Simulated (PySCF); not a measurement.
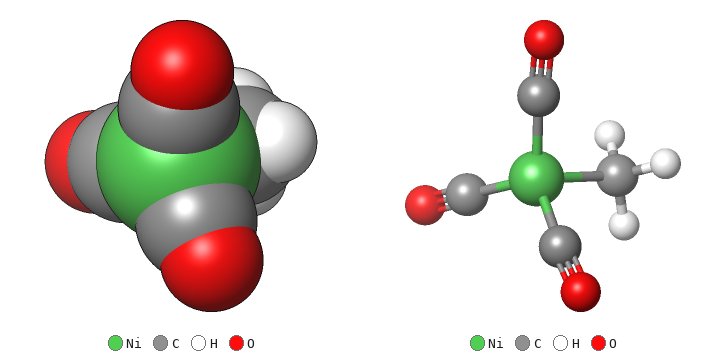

Two views of one molecule.

Charge −1, singlet. Computed geometry: PBE0-D3(BJ)/def2-SVP optimisation. No frequency run is at hand to confirm it as a minimum.

Count the atoms of each element.

Answer. C4H3NiO3(-), 11 atoms: 4 carbon, 3 hydrogen, 1 nickel and 3 oxygen.

How many bonds of each kind are drawn?

Answer. 4 C–Ni, 3 C–O, 3 C–H.

What is its SMILES?

Answer. [CH3][Ni-](<-[C-]#[O+])(<-[C-]#[O+])<-[C-]#[O+]

Timing: the PBE0-D3(BJ)/def2-SVP geometry optimisation behind this (11 atoms in its input) took 91 s (wall time) on one thread of Arm Neoverse V2, with a peak memory of 0.54 GiB. The host was shared with other jobs, which can slow a run.
